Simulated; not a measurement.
TaH3SOCl3F: several calculations on one system

Part 1: Relaxation

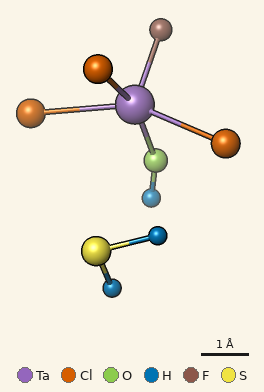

TaH3SOCl3F, before the relaxation. The picture is a ball-and-stick view, seen from a free direction.

The run was meant to prepare an end point of a later path (reaction) calculation, from a guessed geometry; whether the relaxed structure still is that end point isn't judged here.

Method: RKS PBE/def2-SVP.

Input
```yaml
crystal:
  periodic: [false, false, false]
  atoms:
    - { symbol: Ta, position_ang: [-0.244582, 0.262509, 0.12111] }
    - { symbol: Cl, position_ang: [2.194695, 0.39551, 0.190936] }
    - { symbol: Cl, position_ang: [-0.197696, 0.557957, 2.444248] }
    - { symbol: O, position_ang: [-0.070473, -0.585695, -1.559001] }
    - { symbol: H, position_ang: [-0.076108, -1.340816, -2.169751] }
    - { symbol: F, position_ang: [-0.791985, 1.957509, -0.4013] }
    - { symbol: Cl, position_ang: [-2.2445, -0.913926, 0.415724] }
    - { symbol: S, position_ang: [1.173406, -2.93419, 1.299952] }
    - { symbol: H, position_ang: [1.262969, -3.474261, 0.051854] }
    - { symbol: H, position_ang: [2.190675, -2.038998, 1.022528] }
basis:
  gaussian: { orbitals: def2-SVP }
hamiltonian:
  xc: pbe
relax:
  f_tol: 0.03
  max_steps: 50
```

Command:
```bash
dft run input.yaml --threads 4 --pin off --max-ram 5120MiB --backend cpu --events-out ev --progress --plain --runs-dir out
```

Question: What does the optimiser find from here?

Answer: The energy falls by 7.52 kcal/mol in 15 accepted moves (18 points after the start). The largest force component goes from 0.9 to 0.0082 eV/Å. The line search rejected the trial steps at points 10, 12, 17 of the run, counted from 0. The largest move after the best rigid fit is that of S8, 0.59 Å. By element the largest moves are S 0.59 Å, H 0.42 Å, Ta 0.29 Å, Cl 0.25 Å, F 0.25 Å, O 0.23 Å. Among the contacts that change: Ta1–S8 3.690 → 2.850 Å, Ta1–Cl2 2.444 → 2.357 Å, Ta1–Cl7 2.339 → 2.381 Å, Ta1–Cl3 2.342 → 2.369 Å. New bonds form, among them: Ta1–S8 (3.69 → 2.85 Å). Bond angles that change, for instance: Ta1–O4–H5 155.1° → 137.0°, Cl2–Ta1–Cl7 151.3° → 162.2°, Cl2–Ta1–F6 104.6° → 98.5°. Cost: 56 s on 4 threads of Arm Neoverse V1, on a shared host, peak memory 0.24 GiB.

Final geometry:

```xyz
10

Ta   -0.0329    0.0594    0.1458
Cl    2.2740    0.5420    0.1203
Cl   -0.1368    0.3904    2.4887
O     0.0985   -0.7455   -1.5812
H    -0.4400   -1.3402   -2.1313
F    -0.6730    1.7449   -0.3513
Cl   -2.1041   -1.1006    0.3283
S     0.8683   -2.4611    1.1259
H     1.1676   -3.0829   -0.0520
H     2.1749   -2.1208    1.3232
```

After the run, drawn alike:

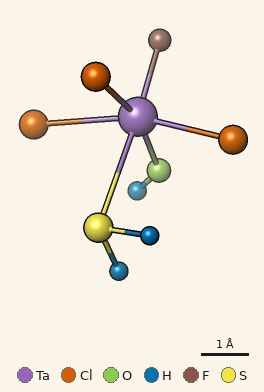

Limits of the set-up: the start holds two separate molecules, 2.6 Å apart at their closest, whose relative position is a soft coordinate and is computed without a dispersion correction.

Part 2: Relaxation

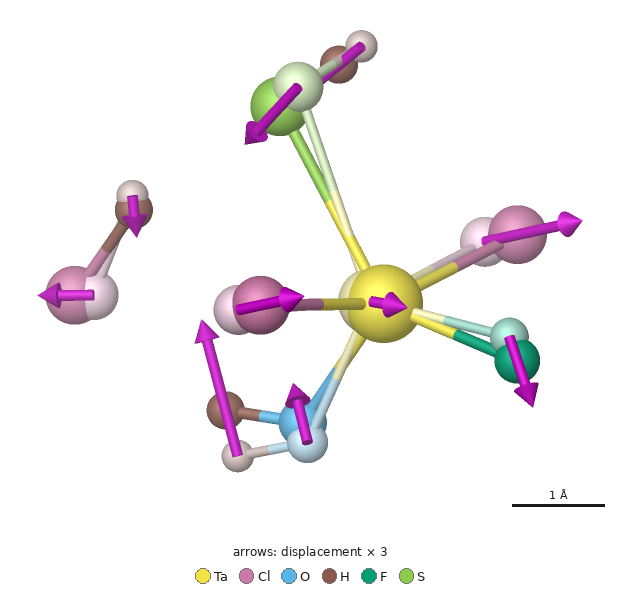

A relaxation of TaH$_{3}$SOCl$_{3}$F. The starting structure is drawn faded, the final one solid; purple arrows show the displacements, magnified 3 times. The two geometries are superimposed by the best rigid fit.

Style: ball-and-stick. Shown from a free direction.

The run was meant to prepare an end point of a later path (reaction) calculation, from a guessed geometry; whether the relaxed structure still is that end point isn't judged here.

These are results of RKS PBE/def2-SVP, not measurements.

The input:
```yaml
crystal:
  periodic: [false, false, false]
  atoms:
    - { symbol: Ta, position_ang: [-0.560104, -0.366473, 0.270315] }
    - { symbol: Cl, position_ang: [2.8411, -1.08236, -0.93804] }
    - { symbol: Cl, position_ang: [0.471054, 1.218821, 1.659944] }
    - { symbol: O, position_ang: [0.11473, 0.403504, -1.29619] }
    - { symbol: H, position_ang: [0.968893, 0.285857, -1.777291] }
    - { symbol: F, position_ang: [-2.28689, 0.249751, 0.631892] }
    - { symbol: Cl, position_ang: [-1.308066, -2.351383, -0.761201] }
    - { symbol: S, position_ang: [0.47707, -1.878245, 1.955394] }
    - { symbol: H, position_ang: [0.072428, -3.06404, 1.414688] }
    - { symbol: H, position_ang: [2.406185, -1.529832, 0.256788] }
basis:
  gaussian: { orbitals: def2-SVP }
hamiltonian:
  xc: pbe
relax:
  f_tol: 0.03
  max_steps: 50
output:
  orbitals: {}
```

Launched with:
```bash
dft run input.yaml --threads 4 --pin off --max-ram 5120MiB --backend cpu --events-out ev --progress --plain --runs-dir out
```

**Describe the change and its energy.**

The largest move after the best rigid fit is that of H5, 0.52 Å. Largest moves by element: H 0.52 Å, Cl 0.48 Å, S 0.35 Å, F 0.28 Å, O 0.25 Å, Ta 0.16 Å. Among the contacts that change: Ta1–S8 2.490 → 2.462 Å, Ta1–F6 1.869 → 1.887 Å, Cl2–H10 1.348 → 1.334 Å, Ta1–O4 1.871 → 1.859 Å. Among the angles between lasting bonds that change: O4–Ta1–S8 131.8° → 110.1°, F6–Ta1–S8 117.0° → 135.0°, Ta1–O4–H5 132.1° → 125.5°. After 9 geometry steps the energy has fallen by 17.2 kJ/mol. Largest force component: 0.65 eV/Å at the start, 0.028 eV/Å at the end. Cost: 31 s on 4 threads of Arm Neoverse V1, on a shared host, peak memory 0.24 GiB.

Limits of the set-up: the start holds two separate molecules, 2.5 Å apart at their closest, whose relative position is a soft coordinate and is computed without a dispersion correction.

Part 3: Path

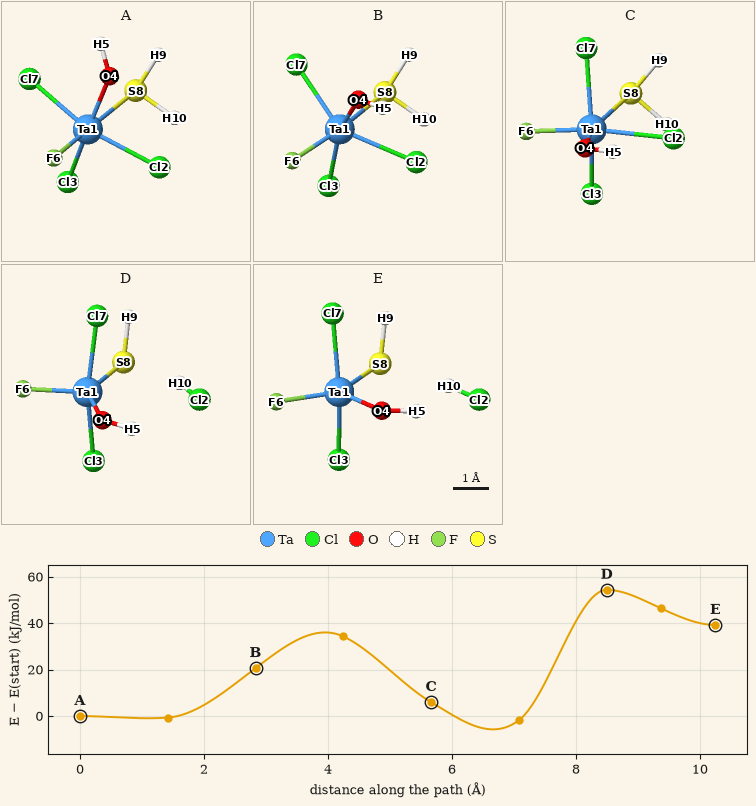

NEB run on TaH3SOCl3F. Images are numbered from 0 (start) to 8 (end). Frames A to E are images 0, 2, 4, 6, 8. The picture is a ball-and-stick view, seen from a free direction.

Level of theory: RKS PBE/def2-SVP. Settings: 7 movable images; climbing image; force threshold 0.03 eV/Å; iteration limit 60; starting path through a guess of the saddle point.

What happens along the path, and what is the barrier?

Relative to the start the highest point is image 6 at +54.4 kJ/mol and the end lies at +39.2 kJ/mol, but the profile dips to −1.8 kJ/mol at image 5 on the way, so the process runs in steps. The path has more than one stage, and so few images may leave a stage unresolved. Breaking: S8–H10 (1.36 → 2.05 at the top → 2.32 Å), Ta1–Cl2 (2.36 → 3.24 at the top → 4.04 Å). Forming: Cl2–H10 (2.92 → 1.37 at the top → 1.33 Å). The band converged in 58 iterations. The largest component of the band force went from 65 to 0.029 eV/Å. The climbing image converged on the top of the path. Its vibrational analysis gives one imaginary mode (68i cm⁻¹), as a transition state must have.
